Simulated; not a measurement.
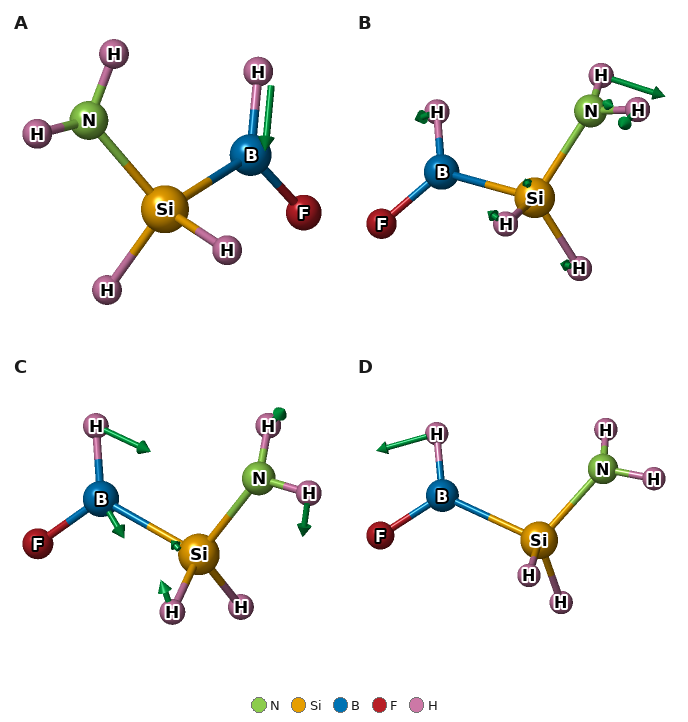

4 normal modes of one molecule or complex, as arrows. Harmonic vibrations computed with RKS PBE0-D4/def2-TZVP at a stationary point of the same level.

Question: Match the panels to the wavenumbers 125 cm⁻¹, 620 cm⁻¹, 1110 cm⁻¹, 2550 cm⁻¹.

Answer: A: 2550 cm⁻¹, B–H stretching
B: 125 cm⁻¹
C: 620 cm⁻¹
D: 1110 cm⁻¹, angle bending

The PBE0-D4/def2-TZVP vibrational analysis behind this (9 atoms in its input) took 1.7 min (wall time) on 2 threads of Arm Neoverse V1. The host was shared, so the time is rough. The program was a development build.
